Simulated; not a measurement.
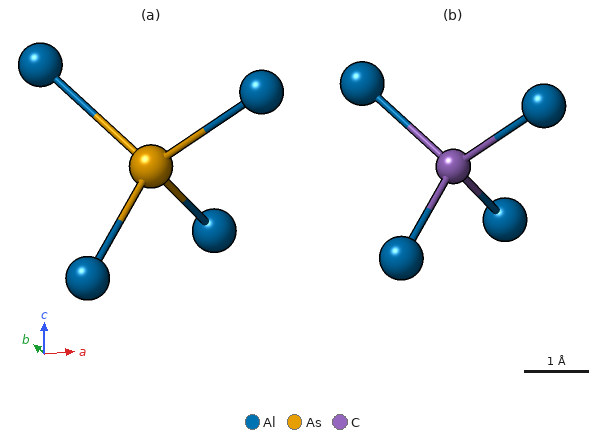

Left: perfect AlAs. Right: the same region with one point defect, after relaxing the atoms in a supercell of 64 sites. A ball-and-stick model of the atoms within 3.3 Å of one point, seen slightly off an axis.

All numbers below come from DFT, PBEsol, PAW, plane waves. Settings: plane-wave cutoff 420 eV; k-point mesh 1 × 1 × 1; mesh shifted by (0.25, 0.25, 0.25); no spin polarisation. Fermi-Dirac smearing of 0.01 eV. A uniform background neutralises the charged cell. The axes drawn are those of the host's conventional cell.

**What kind of defect was made?**

An arsenic atom is replaced by carbon.

The charge state of the cell is +1.

**How does the lattice respond?**

In the host the As atom has 4 Al at 2.46 Å; the C atom ends with 4 Al at 2.01 Å. Of the host's atoms, an aluminium atom moves furthest from its site, by 0.45 Å.

Limits of the set-up: the cell is charged, on a uniform background, and energies carry no finite-size correction.

Run time: the PBEsol relaxation behind this (64 atoms in its input) took 7.8 s (wall time) on one NVIDIA GB300 GPU, with 8 threads of Arm Neoverse V2. The machine was shared with other jobs. The program was a development build.
